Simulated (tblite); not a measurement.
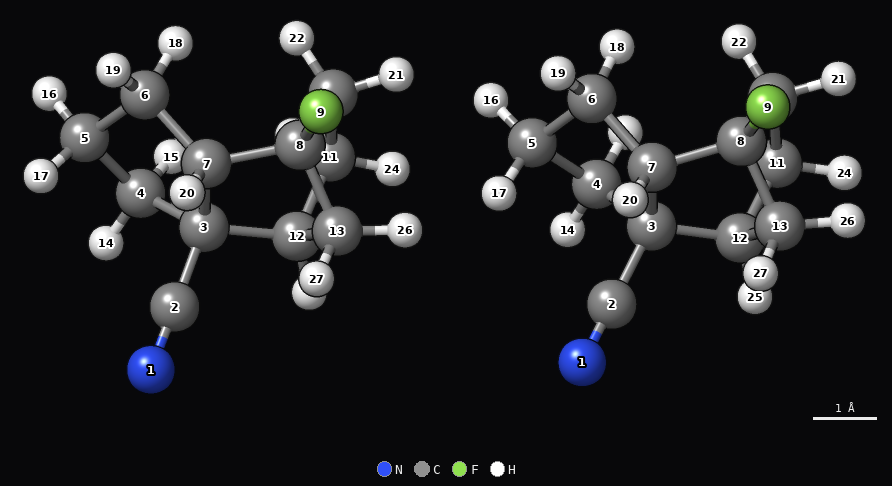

Two geometries of C₁₁H₁₄FN, drawn at one scale. One is the start of a relaxation, the other its converged end. Style: ball-and-stick. Shown face on.

Theory: GFN2-xTB geometry optimisation, gas phase (tblite 0.8.0). 

Q: Which of the two is the end point?

A: The left one is the relaxed one. The atom that moves furthest after the best rigid fit is an H atom (0.47 Å). By element the largest moves are H 0.47 Å, N 0.26 Å, C 0.22 Å, F 0.11 Å. Near-neighbour distances that change, for instance: C–C 1.492 → 1.550 Å, C–C 1.507 → 1.561 Å, C–C 1.488 → 1.444 Å, C–C 1.505 → 1.539 Å. Bond angles that change, for instance: C–C–H 114.5° → 107.4°, C–C–C 114.9° → 120.9°, H–C–H 114.0° → 108.5°. The energy falls by 18.8 kcal/mol in 90 geometry steps.

The GFN2-xTB geometry optimisation behind this (27 atoms in its input) took 1 s on 2 threads of Intel Xeon Platinum 8488C, with a peak memory of 0.18 GiB. The host was shared, so the time is rough.
